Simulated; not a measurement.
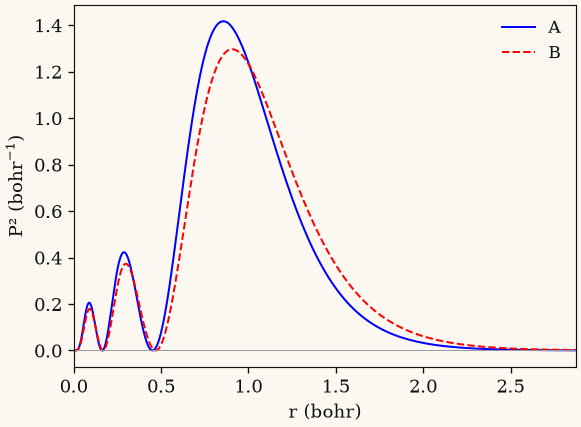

Two nuclei with the same 86 electrons, [Rn], were computed: Ac³⁺; Fr⁺. Method: scalar-relativistic Kohn-Sham, LB94 model potential, spin-unpolarised, spherical densities, finite nucleus; computed with the in-house radial solver.

The plot shows P² of the 5d orbital in both runs (large components where relativistic).

Question: Assign A and B.

Answer: A is Ac³⁺ (⟨r⟩ = 0.955 bohr, eigenvalue −110.4 eV); B is Fr⁺ (⟨r⟩ = 1.03 bohr, eigenvalue −70.3 eV). The larger nuclear charge pulls the orbital in.

Timing: of two timed runs behind this, the shorter took 13 s of wall time and the longer 19 s, on one thread (processor not recorded).
